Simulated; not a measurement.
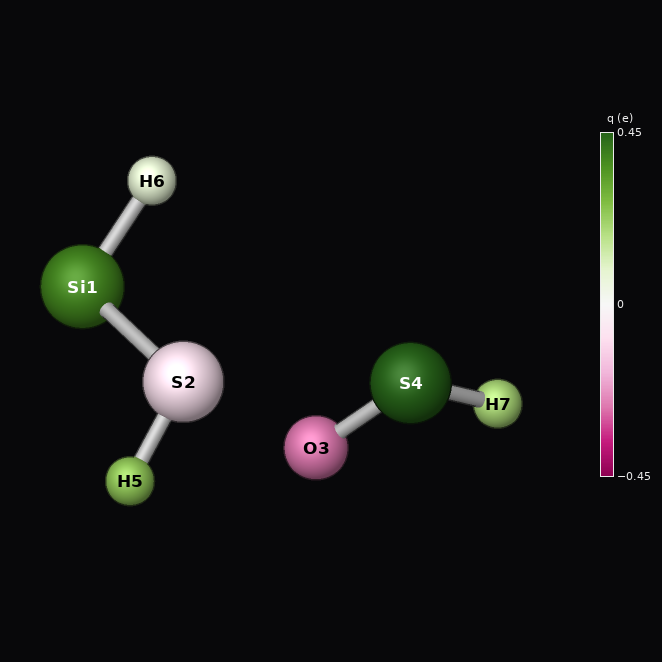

Atoms are coloured by their Mulliken charges. State: charge +1, singlet. The geometry was computed by an optimisation with PBE0-D4/def2-TZVP. No frequency run is at hand to confirm it as a minimum. Properties computed with RKS PBE0-D4/def2-TZVP.

Give the Mulliken charges atom by atom.

| atom | value (e) |
| --- | --- |
| Si1 | 0.38 |
| S2 | −0.08 |
| O3 | −0.26 |
| S4 | 0.45 |
| H5 | 0.24 |
| H6 | 0.07 |
| H7 | 0.20 |

Mulliken values depend strongly on the basis set and can even reverse the polarity of a bond.

Run time: the PBE0-D4/def2-TZVP run behind this (7 atoms in its input) took 37 s on 2 threads of Arm Neoverse V2. The host was shared with other jobs. The program was a development build.
